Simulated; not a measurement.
# (ZnS)1(CuCl)3 [001] superlattice, started as zinc blende: phonon inputs changed

Aim: a phonon run on (ZnS)1(CuCl)3 [001] superlattice, started as zinc blende at the usual settings, then tests of other inputs against it.

Calculated with an electronic-structure code; DFT PBE, scalar-relativistic, plane waves, PAW.

The structure was built from a prototype and need not be the compound's stable phase.

### Step 1. Starting point

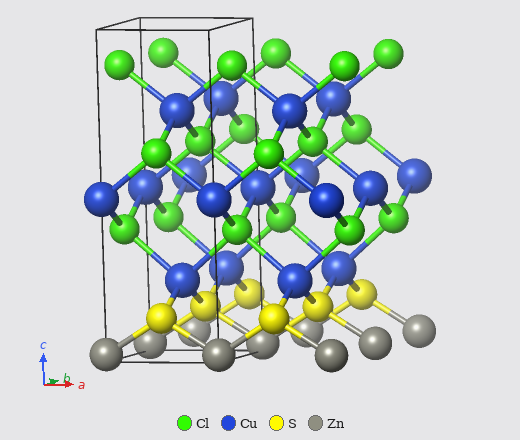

Start, viewed slightly off an axis; chlorine green, copper blue, sulfur yellow, zinc grey. 2×2×1 cells are drawn. Some periodic images of atoms are drawn too.

Structure file:

```cif
data_structure
_symmetry_space_group_name_H-M 'Pmm2'
_symmetry_Int_Tables_number 25
_cell_length_a 3.8592
_cell_length_b 3.9447
_cell_length_c 10.6961
_cell_angle_alpha 90.000
_cell_angle_beta 90.000
_cell_angle_gamma 90.000
_cell_volume 162.83
loop_
_atom_site_label
_atom_site_type_symbol
_atom_site_symmetry_multiplicity
_atom_site_Wyckoff_symbol
_atom_site_fract_x
_atom_site_fract_y
_atom_site_fract_z
_atom_site_occupancy
Cl1 Cl 1 b 0.00000 0.50000 0.38149 1
Cl2 Cl 1 c 0.50000 0.00000 0.62890 1
Cl3 Cl 1 b 0.00000 0.50000 0.87547 1
Cu1 Cu 1 d 0.50000 0.50000 0.22897 1
Cu2 Cu 1 a 0.00000 0.00000 0.48981 1
Cu3 Cu 1 d 0.50000 0.50000 0.73947 1
S1 S 1 c 0.50000 0.00000 0.13271 1
Zn1 Zn 1 a 0.00000 0.00000 0.02318 1
```

### Step 2. Modes at Γ

The cell comes from relaxations at this level that are not shown. The zone centre is the only wavevector solved here; it holds the modes that light can see, as far as symmetry allows. No field response is asked.

Input file input.yaml:

```yaml
crystal:
  lattice:
    - [2.7288545125, 2.7288545125, 0.0]
    - [-2.7893187046, 2.7893187046, 0.0]
    - [0.0, 0.0, 10.6961271241]
  atoms:
    - { symbol: Cl, position: [1.0, 0.5, 0.3814949974] }
    - { symbol: Cl, position: [0.5, 0.0, 0.6289004505] }
    - { symbol: Cl, position: [1.0, 0.5, 0.8754734308] }
    - { symbol: Cu, position: [0.5, 0.5, 0.2289721187] }
    - { symbol: Cu, position: [0.0, 0.0, 0.4898077676] }
    - { symbol: Cu, position: [0.5, 0.5, 0.7394657559] }
    - { symbol: S, position: [0.5, 0.0, 0.1327103278] }
    - { symbol: Zn, position: [0.0, 0.0, 0.0231751514] }
kpoints:
  mp_grid: { grid: [8, 8, 4] }
hamiltonian:
  xc: pbe
scf:
  occupations: { method: fixed }
output:
  eigenvalues: true
phonons:
  method: dfpt
```

Launch:

```bash
$ dft run input.yaml --threads 8 --pin off --max-ram 14336MiB --backend cpu --events-out ev --progress --plain --runs-dir out
```

Numbers of over 12 decimals in the logs are rounded to 6 here.

Log:

```text
zone centre: on kpoints.mp_grid the ground state, and the responses unless they are solved on pairs of k-points, stand on 102 of the mesh's 256 k-points, reduced under 2 symmetry operations, with k and −k counted as one. Each operation leaves every solved displacement unchanged or reverses it
Engine: dft, x86_64-unknown-linux-gnu
Pseudopotentials: kind: paw
Pseudopotential: Cl, paw, valence charge 7, recommended cutoff 420 eV (normal), Cl.paw
Pseudopotential: Cu, paw, valence charge 19, recommended cutoff 420 eV (normal), Cu.paw
Pseudopotential: S, paw, valence charge 6, recommended cutoff 420 eV (normal), S.paw
Pseudopotential: Zn, paw, valence charge 12, recommended cutoff 420 eV (normal), Zn.paw
Functional definition: PBE
  parameter kappa = 0.804
  parameter beta = 0.066725
  exchange = pbe_x(kappa = kappa, mu = beta*pi^2/3)
  correlation = pbe_c(beta = beta)
Crystal: 8 atoms, lattice volume = 162.830 Å³
Basis set: ecut = 420 eV, 3179 PW (Γ), exchange–correlation on 54×54×144 points (8 copies of the dense FFT grid, shifted against one another)
Bands: 58, of which v1, the nominal top of the filled ones, is band 48 counted from 1 (47 counted from 0)
Symmetry: 4 space group operations
k-points: 102 of 256 (irreducible under 2 space group operations, time reversal used)
Non-local potential: Cl, projectors of the file, l = 0: 2, l = 1: 2, l = 2: 2
Non-local potential: Cu, projectors of the file, l = 0: 3, l = 1: 2, l = 2: 3, l = 3: 1
Non-local potential: S, projectors of the file, l = 0: 2, l = 1: 2, l = 2: 2
Non-local potential: Zn, projectors of the file, l = 0: 2, l = 1: 2, l = 2: 3, l = 3: 1
PAW form: soft (Blöchl's): semilocal exchange-correlation on the pseudo side does not see the compensation charge
PAW one-centre angular grid: Cl, 110 points (default); XC on 64 Gauss nodes
PAW one-centre angular grid: Cu, 590 points (default); XC on 64 Gauss nodes
PAW one-centre angular grid: S, 110 points (default); XC on 64 Gauss nodes
PAW one-centre angular grid: Zn, 590 points (default); XC on 64 Gauss nodes
Initial density: superposition of atomic densities (neutral atoms: chi_scale 0, normalization atom), corrected by the library's trained network
Initial wavefunctions: pseudopotential atomic-orbital guess
Functional: x = pbe(κ = 0.804, μ = 0.219515), c = pbe(β = 0.066725)
SCF iter   1: F=—  HF=-27339.002013 eV  |F-HF|=—  |Δ(HF+E_count)|=         —  Δρ=1.66e-3  dr2=1.50e-2  ethr=1.77e-3  ⟨swp⟩=4.8  Hψ=19458  notcnv=0  defer=810
preconditioner: auto → Resta (q_TF=auto, 2.498 Å⁻¹)  ε∞=7.6  [insulator: Δε(μ)=0.450 eV  Ē_g=9.621 eV  n_scr=48 (ndim 8)  ℏωp=24.7 eV  f_vac=0.120  ε∞_Penn≈7.6]
SCF iter   2: F=—  HF=-27339.000553 eV  |F-HF|=—  |Δ(HF+E_count)|=   1.46e-3  Δρ=1.02e-3  dr2=4.55e-3  ethr=1.57e-5  ⟨swp⟩=2.1  Hψ=10642  notcnv=0  defer=816
SCF iter   3: F=—  HF=-27339.000508 eV  |F-HF|=—  |Δ(HF+E_count)|=   4.49e-5  Δρ=1.65e-3  dr2=3.97e-3  ethr=4.74e-6  ⟨swp⟩=2.0  Hψ=10418  notcnv=0  defer=816
SCF iter   4: F=—  HF=-27338.999606 eV  |F-HF|=—  |Δ(HF+E_count)|=   9.02e-4  Δρ=3.27e-4  dr2=3.51e-4  ethr=4.14e-6  ⟨swp⟩=2.0  Hψ=9702  notcnv=0  defer=816
SCF iter   5: F=—  HF=-27338.999570 eV  |F-HF|=—  |Δ(HF+E_count)|=   3.62e-5  Δρ=1.63e-4  dr2=4.03e-5  ethr=3.65e-7  ⟨swp⟩=2.0  Hψ=8094  notcnv=0  defer=725
SCF iter   6: F=—  HF=-27338.999577 eV  |F-HF|=—  |Δ(HF+E_count)|=   7.59e-6  Δρ=1.95e-4  dr2=4.04e-5  ethr=4.20e-8  ⟨swp⟩=2.0  Hψ=10416  notcnv=0  defer=430
SCF iter   7: F=—  HF=-27338.999571 eV  |F-HF|=—  |Δ(HF+E_count)|=   6.11e-6  Δρ=5.19e-5  dr2=4.10e-6  ethr=4.20e-8  ⟨swp⟩=2.0  Hψ=10005  notcnv=0  defer=400
SCF iter   8: F=—  HF=-27338.999584 eV  |F-HF|=—  |Δ(HF+E_count)|=   1.28e-5  Δρ=3.78e-5  dr2=1.39e-6  ethr=4.27e-9  ⟨swp⟩=2.0  Hψ=8935  notcnv=0  defer=399
SCF iter   9: F=—  HF=-27338.999584 eV  |F-HF|=—  |Δ(HF+E_count)|=   2.30e-7  Δρ=2.17e-5  dr2=5.28e-7  ethr=1.45e-9  ⟨swp⟩=2.0  Hψ=10247  notcnv=0  defer=399
SCF iter  10: F=—  HF=-27338.999584 eV  |F-HF|=—  |Δ(HF+E_count)|=   7.41e-8  Δρ=9.08e-6  dr2=1.04e-7  ethr=5.50e-10  ⟨swp⟩=2.0  Hψ=10095  notcnv=0  defer=399
SCF iter  11: F=—  HF=-27338.999584 eV  |F-HF|=—  |Δ(HF+E_count)|=  6.26e-10  Δρ=3.39e-6  dr2=2.14e-8  ethr=1.08e-10  ⟨swp⟩=2.0  Hψ=8784  notcnv=0  defer=399
SCF iter  12: F=—  HF=-27338.999584 eV  |F-HF|=—  |Δ(HF+E_count)|=   1.98e-8  Δρ=3.30e-6  dr2=1.39e-8  ethr=2.23e-11  ⟨swp⟩=2.0  Hψ=10211  notcnv=0  defer=399
SCF iter  13: F=—  HF=-27338.999584 eV  |F-HF|=—  |Δ(HF+E_count)|=   4.02e-9  Δρ=2.90e-6  dr2=1.03e-8  ethr=1.44e-11  ⟨swp⟩=2.0  Hψ=10209  notcnv=0  defer=399
SCF iter  14: F=—  HF=-27338.999584 eV  |F-HF|=—  |Δ(HF+E_count)|=  3.97e-10  Δρ=1.09e-6  dr2=1.78e-9  ethr=1.08e-11  ⟨swp⟩=2.0  Hψ=6569  notcnv=0  defer=399
SCF iter  15: F=—  HF=-27338.999584 eV  |F-HF|=—  |Δ(HF+E_count)|=  3.49e-10  Δρ=7.07e-7  dr2=5.55e-10  ethr=1.86e-12  ⟨swp⟩=2.0  Hψ=8152  notcnv=0  defer=399
SCF iter  16: F=-27338.999584 eV  HF=-27338.999584 eV  |F-HF|=1.82e-11  |Δ(HF+E_count)|=  6.18e-11  Δρ=2.31e-7  dr2=8.29e-11  ethr=1.00e-12  ⟨swp⟩=12.7  Hψ=38193  notcnv=0
SCF 1 converged in 16 iterations: F = -27338.999584 eV  dr2 = 8.29e-11
  greatest PAW one-centre occupation: 1.000 electrons in one spin orbital (limit 2), on the Cu atom at site 5 (counted from 0), in its partial waves of l = 0
DFPT response loops at Γ: preconditioner auto → Resta (q_TF=auto, 2.498 Å⁻¹)  ε∞=11.8 (no band partly filled); β = 1.00, the filter's whole step (`scf.mixing.beta` (0.50) is not read by the response loops at its default; to damp them type it under 1.00, their step now; it binds the ground state too); Broyden in place of MSR1
SCF converged after 16 iterations
Free energy (F): -27338.999584 eV
Harris-Foulkes:  -27338.999584 eV  (|F-HF|=1.82e-11)
Internal energy: -27338.999584 eV  (E = F + TS)
E sigma→0 (E₀):  -27338.999584 eV
Fermi energy:    7.040216 eV
--- Per-component energies (eV) ---
  E_band       = -1588.509061
  E_kinetic    = 1622.429598
  E_local      = -20273.953587  (includes V_loc(G=0)·N_el)
  E_nonlocal   = 1947.165202
  E_hartree    = 8892.157301
  E_xc         = -815.961760
  E_vxc        = -841.060287  (∫ρ·V_xc dr)
  E_paw        = -9437.871453  (= ΣΔE_a)
  E_vpaw       = -1827.404825  (= ΣTr[D̂ρ^β])
  E_aug_tail   = 0.000765  (compensation charges beyond the density's cutoff)
  E_ewald      = -9272.965651
  E_smearing   = -0.000000  (= −TS)
  E_closure    = -0.000000  (closes the sum)
  Σ components = -27338.999584   (vs F -27338.999584, Δ=0.00e0)
--- Band table (eV; the first three rows and the last of 102) ---
  k-point 0: bands = [... 44 lower, 6.5060, 6.6499, 6.7979, 7.0402, 7.4742, 9.4323, 9.7960, 10.2146, ... 6 higher]
  k-point 1: bands = [... 44 lower, 6.5445, 6.6300, 6.6862, 7.0171, 7.7546, 9.1270, 9.7879, 10.2952, ... 6 higher]
  k-point 2: bands = [... 44 lower, 6.5842, 6.6005, 6.6071, 6.9908, 8.1410, 8.7077, 9.7976, 10.3866, ... 6 higher]
  k-point 101: bands = [... 44 lower, 5.8078, 5.9040, 6.1243, 6.1536, 9.4498, 10.0490, 10.9348, 10.9652, ... 6 higher]
--- Phonons (Γ-DFPT): 16 representative perturbations + reference, on 102 of 256 k-points (Σ response iterations 57) ---
  k mesh reduced under 2 symmetry operations, with k and −k counted as one. Each operation leaves every solved displacement unchanged or reverses it
  ASR residual: 1.543e-4 → 0.000e0 eV/Å²; symmetrization residual: 4.504e-6 eV/Å²
  ASR residual per site (eV/Å²): 3.90e-5 4.08e-5 5.16e-5 1.07e-4 1.54e-4 1.10e-4 1.31e-4 1.77e-5
  Γ frequencies (cm⁻¹): 0.00 0.00 0.00 15.56 26.07 34.04 43.02 46.77 51.79 86.23 88.92 91.16 120.19 121.71 123.23 148.08 156.00 197.95 215.04 219.83 242.08 292.18 323.35 366.53
  non-analytic LO–TO correction: not included (Born effective charges unavailable; polar crystals: no LO–TO splitting at Γ)
```

Elapsed: 4.2 min, on 8 threads of Intel Xeon Platinum 8259CL at 2.50GHz (Skylake/Cascade Lake), shared host; peak memory 3.3 GiB.

The column dr2 measures how far the density is from self-consistency, as an energy; F and HF (Harris–Foulkes) agree once it is small.

This run has no spin polarisation, although Cu can carry a moment.

Numbers from this step:

```
gap on the k-mesh                                       : 0.4340 eV
volume per atom                                         : 20.35 Å³
sum-rule residual before enforcement                    : 1.54e-4 eV/Å²
point group                                             : mm2
highest optical mode at the zone centre (no LO-TO term) : 366.5 cm⁻¹
lowest optical zone-centre mode                         : 15.56 cm⁻¹
```

Without the LO-TO term. Patterns of degenerate modes are one choice out of their space. The modes at Γ (shares of kinetic energy by element, %):

```csv
mode,frequency (cm⁻¹),symmetry,Cl %,Cu %,S %,Zn %
1,0.0,acoustic,27,48,8,17
2,0.0,acoustic,27,48,8,17
3,0.0,acoustic,27,48,8,17
4,15.6,B1,5,95,0,0
5,26.1,B1,4,95,0,1
6,34.0,B2,5,15,1,78
7,43.0,B1,15,49,11,25
8,46.8,B2,19,76,4,1
9,51.8,B2,13,73,14,0
10,86.2,A1,5,76,7,12
11,88.9,B1,60,3,9,29
12,91.2,A1,9,87,0,3
13,120.2,A1,38,56,1,5
14,121.7,B2,84,11,1,4
15,123.2,B1,95,5,0,0
16,148.1,A1,44,20,1,35
17,156.0,B1,94,5,0,1
18,197.9,A1,83,10,3,4
19,215.0,B2,72,27,0,0
20,219.8,A1,91,1,0,8
21,242.1,B2,78,22,0,0
22,292.2,A1,3,2,78,16
23,323.4,B2,1,27,72,0
24,366.5,B1,0,0,72,28
```

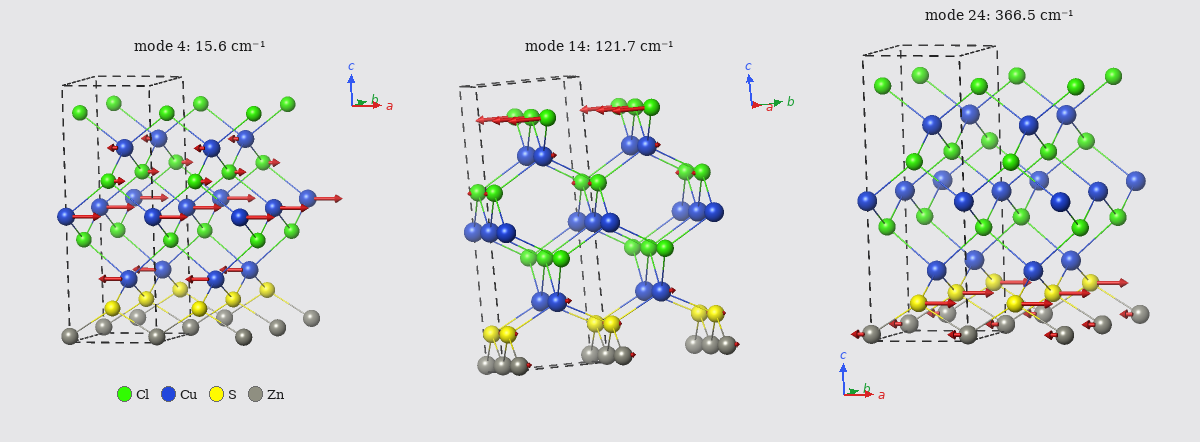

Displacement patterns of modes 4, 14 and 24 at Γ; arrows are exaggerated. 2×2×1 cells are drawn. Some periodic images of atoms are drawn too.

Before it was imposed, the acoustic sum rule was missed by 1.5e-4 eV/Å². Small misses are needed for a sound result but don't prove that mesh and cutoff are converged. The lowest optical mode is real, 15.6 cm⁻¹.

### Step 3. Test: a typed displacement of 0.3 Å

The change under test: a typed displacement of 0.3 Å. A short step drowns in force noise and a long one picks up anharmonic terms. Against the base run the input also has finite displacements, to which this key belongs, in place of linear response, in the unit cell and a cap on SCF iterations.

Changes to input.yaml since step 2:

```diff
@@ -20,2 +20,3 @@
   occupations: { method: fixed }
+  max_iter: 80
 output:
@@ -23,2 +24,4 @@
 phonons:
-  method: dfpt
+  method: fd
+  supercell: [1, 1, 1]
+  amplitude: 0.3
```

Log:

```text
Engine: dft, x86_64-unknown-linux-gnu
Pseudopotentials: kind: paw
Pseudopotential: Cl, paw, valence charge 7, recommended cutoff 420 eV (normal), Cl.paw
Pseudopotential: Cu, paw, valence charge 19, recommended cutoff 420 eV (normal), Cu.paw
Pseudopotential: S, paw, valence charge 6, recommended cutoff 420 eV (normal), S.paw
Pseudopotential: Zn, paw, valence charge 12, recommended cutoff 420 eV (normal), Zn.paw
Functional definition: PBE
  parameter kappa = 0.804
  parameter beta = 0.066725
  exchange = pbe_x(kappa = kappa, mu = beta*pi^2/3)
  correlation = pbe_c(beta = beta)
Crystal: 8 atoms, lattice volume = 162.830 Å³
Basis set: ecut = 420 eV, 3179 PW (Γ), exchange–correlation on 54×54×144 points (8 copies of the dense FFT grid, shifted against one another)
Bands: 58, of which v1, the nominal top of the filled ones, is band 48 counted from 1 (47 counted from 0)
Symmetry: 4 space group operations
k-points: 75 of 256 (time reversal used)
Non-local potential: Cl, projectors of the file, l = 0: 2, l = 1: 2, l = 2: 2
Non-local potential: Cu, projectors of the file, l = 0: 3, l = 1: 2, l = 2: 3, l = 3: 1
Non-local potential: S, projectors of the file, l = 0: 2, l = 1: 2, l = 2: 2
Non-local potential: Zn, projectors of the file, l = 0: 2, l = 1: 2, l = 2: 3, l = 3: 1
PAW form: soft (Blöchl's): semilocal exchange-correlation on the pseudo side does not see the compensation charge
PAW one-centre angular grid: Cl, 110 points (default); XC on 64 Gauss nodes
PAW one-centre angular grid: Cu, 590 points (default); XC on 64 Gauss nodes
PAW one-centre angular grid: S, 110 points (default); XC on 64 Gauss nodes
PAW one-centre angular grid: Zn, 590 points (default); XC on 64 Gauss nodes
Initial density: superposition of atomic densities (neutral atoms: chi_scale 0, normalization atom), corrected by the library's trained network
Initial wavefunctions: pseudopotential atomic-orbital guess
Functional: x = pbe(κ = 0.804, μ = 0.219515), c = pbe(β = 0.066725)
SCF iter   1: F=—  HF=-27339.002031 eV  |F-HF|=—  |Δ(HF+E_count)|=         —  Δρ=1.66e-3  dr2=1.50e-2  ethr=1.77e-3  ⟨swp⟩=4.8  Hψ=14302  notcnv=0  defer=597
preconditioner: auto → Resta (q_TF=auto, 2.498 Å⁻¹)  ε∞=7.6  [insulator: Δε(μ)=0.450 eV  Ē_g=9.621 eV  n_scr=48 (ndim 8)  ℏωp=24.7 eV  f_vac=0.120  ε∞_Penn≈7.6]
SCF iter   2: F=—  HF=-27339.000590 eV  |F-HF|=—  |Δ(HF+E_count)|=   1.44e-3  Δρ=1.02e-3  dr2=4.55e-3  ethr=1.56e-5  ⟨swp⟩=2.1  Hψ=7823  notcnv=0  defer=600
SCF iter   3: F=—  HF=-27339.000541 eV  |F-HF|=—  |Δ(HF+E_count)|=   4.84e-5  Δρ=1.65e-3  dr2=3.97e-3  ethr=4.74e-6  ⟨swp⟩=2.0  Hψ=7655  notcnv=0  defer=600
SCF iter   4: F=—  HF=-27338.999637 eV  |F-HF|=—  |Δ(HF+E_count)|=   9.04e-4  Δρ=3.28e-4  dr2=3.51e-4  ethr=4.14e-6  ⟨swp⟩=2.0  Hψ=7129  notcnv=0  defer=600
SCF iter   5: F=—  HF=-27338.999601 eV  |F-HF|=—  |Δ(HF+E_count)|=   3.68e-5  Δρ=1.63e-4  dr2=4.03e-5  ethr=3.65e-7  ⟨swp⟩=2.0  Hψ=5983  notcnv=0  defer=525
SCF iter   6: F=—  HF=-27338.999576 eV  |F-HF|=—  |Δ(HF+E_count)|=   2.47e-5  Δρ=1.94e-4  dr2=4.00e-5  ethr=4.19e-8  ⟨swp⟩=2.0  Hψ=7654  notcnv=0  defer=319
SCF iter   7: F=—  HF=-27338.999571 eV  |F-HF|=—  |Δ(HF+E_count)|=   4.43e-6  Δρ=5.94e-5  dr2=4.53e-6  ethr=4.17e-8  ⟨swp⟩=2.0  Hψ=7611  notcnv=0  defer=300
SCF iter   8: F=—  HF=-27338.999584 eV  |F-HF|=—  |Δ(HF+E_count)|=   1.26e-5  Δρ=4.34e-5  dr2=1.77e-6  ethr=4.72e-9  ⟨swp⟩=2.0  Hψ=7521  notcnv=0  defer=299
SCF iter   9: F=—  HF=-27338.999584 eV  |F-HF|=—  |Δ(HF+E_count)|=   1.99e-8  Δρ=2.22e-5  dr2=5.49e-7  ethr=1.85e-9  ⟨swp⟩=2.0  Hψ=7482  notcnv=0  defer=299
SCF iter  10: F=—  HF=-27338.999584 eV  |F-HF|=—  |Δ(HF+E_count)|=   7.50e-8  Δρ=1.02e-5  dr2=1.26e-7  ethr=5.72e-10  ⟨swp⟩=2.0  Hψ=7426  notcnv=0  defer=299
[...]
SCF 1 converged in 15 iterations: F = -27338.999584 eV  dr2 = 4.91e-10
[...]
WARN: the harmonic batch is taken at displacements of 0.0375 Å and a dr2 threshold of 1.0e-9 eV from here on, in place of the typed 0.3 Å and 1.0e-9 eV, a step that its levels, its solves or its constants may not bear out (scf.occupations.method, Limitations)
[...]
SCF 2 converged in 15 iterations: F = -27338.999584 eV  dr2 = 4.91e-10
Symmetry: 1 space group operations
k-points: 132 of 256 (time reversal used)
[...]
SCF 3 converged in 13 iterations: F = -27338.995493 eV  dr2 = 3.92e-11
[...]
SCF 4 converged in 12 iterations: F = -27338.995702 eV  dr2 = 9.02e-11
[...]
SCF 5 converged in 13 iterations: F = -27338.998247 eV  dr2 = 1.45e-11
[...]
SCF 6 converged in 13 iterations: F = -27338.998119 eV  dr2 = 2.28e-11
[...]
SCF 7 converged in 13 iterations: F = -27338.996992 eV  dr2 = 6.49e-11
[...]
SCF 8 converged in 13 iterations: F = -27338.997116 eV  dr2 = 6.90e-11
[...]
SCF 9 converged in 14 iterations: F = -27338.997600 eV  dr2 = 6.04e-11
[...]
SCF 10 converged in 14 iterations: F = -27338.997601 eV  dr2 = 8.09e-11
[...]
SCF 11 converged in 13 iterations: F = -27338.992897 eV  dr2 = 2.88e-11
[...]
SCF 12 converged in 13 iterations: F = -27338.992860 eV  dr2 = 3.01e-11
```

Run time: 4 min. Hardware: 8 threads; peak memory 1.4 GiB.

The run was cut off at its time limit.

The program's message: “Warning: RAYON”

The fault put into the input: a displacement far too long.

(Part 1 of 2 ends here.)

[Logs are printed without paths, hosts, clocks, repeated set-up lines and the standing remarks that a program may print on its own settings, such as how far it seeks lower states.]

[Hosts, paths, dates, database ids (printed as entryN), source tags and the programs' standing remarks are cut or masked in the printed files.]
